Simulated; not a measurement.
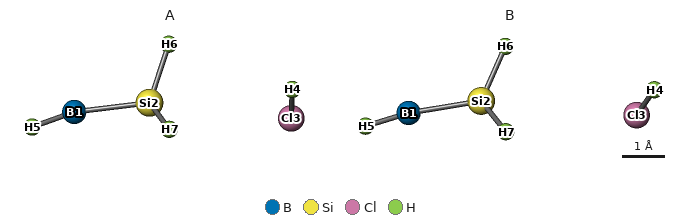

Two geometries of BSiH4Cl, drawn at one scale. One is the start of a relaxation, the other its converged end. The picture is a ball-and-stick view, seen at a tilt.

All numbers below come from an electronic-structure code, RKS PBE0-D4/def2-TZVP. Settings: force threshold 0.005 eV/Å; at most 200 steps.

**Which of the two is the end point?**

Structure B is the relaxed one. The energy falls by 0.042 eV in 13 accepted moves (17 points after the start). The largest force component goes from 0.45 to 0.0017 eV/Å. The line search rejected the trial steps at points 3, 8, 10, 15 of the run, counted from 0. The forces were under the threshold at step 9 (counted from 0), but the run went on from there. The atom that moves furthest after the best rigid fit is H4 (0.54 Å). By element the largest moves are H 0.54 Å, Si 0.21 Å, Cl 0.18 Å, B 0.14 Å. Near-neighbour distances that change, for instance: B1–Si2 1.866 → 1.831 Å, Si2–H6 1.505 → 1.479 Å, B1–H5 1.206 → 1.181 Å, Cl3–H4 1.297 → 1.279 Å. Among the angles between lasting bonds that change: Si2–B1–H5 159.7° → 167.8°, B1–Si2–H6 113.7° → 118.5°, H6–Si2–H7 112.9° → 116.9°.

Limits of the set-up: the start holds two separate molecules, 3.2 Å apart at their closest, whose relative position is a soft coordinate.

Run time: the PBE0-D4/def2-TZVP run behind this (7 atoms in its input) needed 26 s of wall time on 2 threads of Intel Xeon 6975P-C. Command: `dft run in.yaml --threads 2 --pin off --events-out ev --progress --plain --max-ram 4352MiB`. The host was shared, and the program was a development build.
